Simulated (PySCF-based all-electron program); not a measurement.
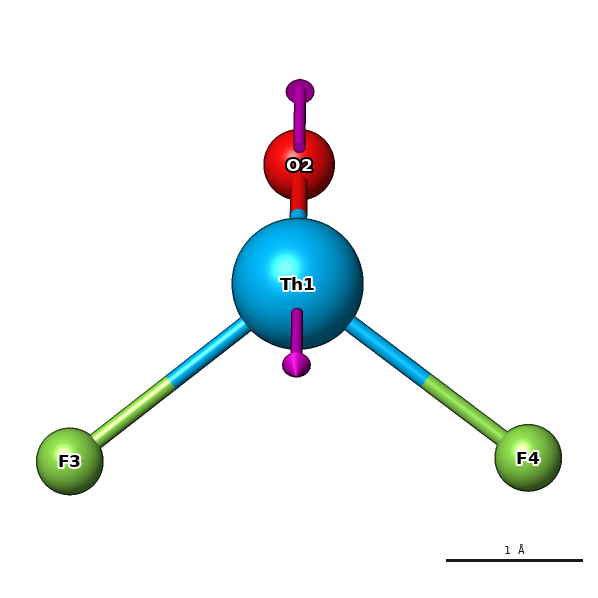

Arrows show the forces on the atoms, 0.09 Å of arrow for 1 eV/Å; forces under a tenth of the largest aren't drawn. The species is neutral and a spin singlet. Level of theory: PBE, all-electron, scalar-relativistic (Koelling-Harmon), large uncontracted Gaussian sets (PySCF-based all-electron program).

**Along which bond is the force strongest?**

Th1–O2, now 1.692 Å: the forces push its atoms apart, so a first step downhill lengthens it.

List the force components in the frame of the picture (x right, y up, z towards the viewer), in eV/Å.

| atom | Fx | Fy | Fz |
| --- | --- | --- | --- |
| Th1 | −0.08 | −5.27 | 9.30 |
| O2 | 0.07 | 5.70 | −9.31 |
| F3 | −0.23 | −0.21 | 0.00 |
| F4 | 0.23 | −0.21 | 0.01 |
